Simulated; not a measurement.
# Bond angles in amorphous silicon

Amorphous silicon at 2.28 g/cm³. The cell comes from a melt at 3500 K, run with Tersoff's potential (1989) and cooled to 300 K at 20 K/ps, then annealed at 800 K for 20 ps. After that cell and atoms were relaxed with PBE.

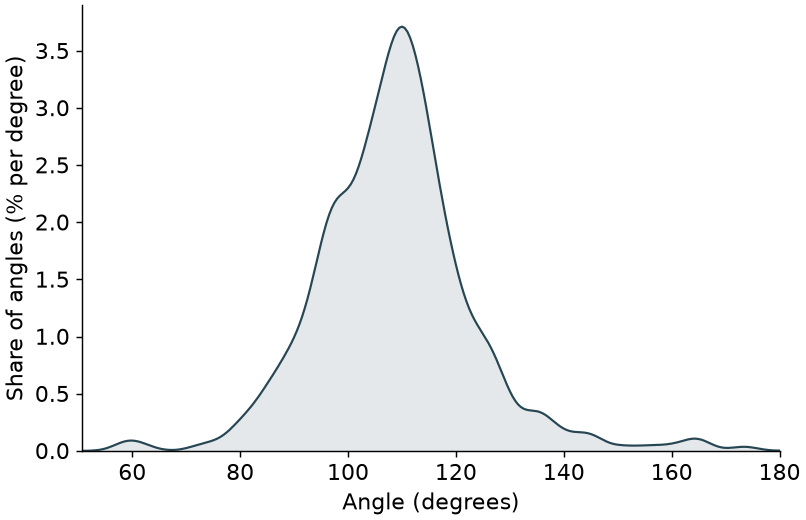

The Si–Si–Si angles average 108.7° with a standard deviation of 14.4°; 92 % of the atoms have four neighbours and 8 % five. The curve is smoothed by 2.5°.

Values given without a source come from calculations.

Run time: 81 s on 4 threads of Intel Xeon Platinum 8488C (Sapphire Rapids), shared host (cell relaxation, PBE, Si, 72 atoms, k-mesh 1×1×1, cutoff 420 eV).
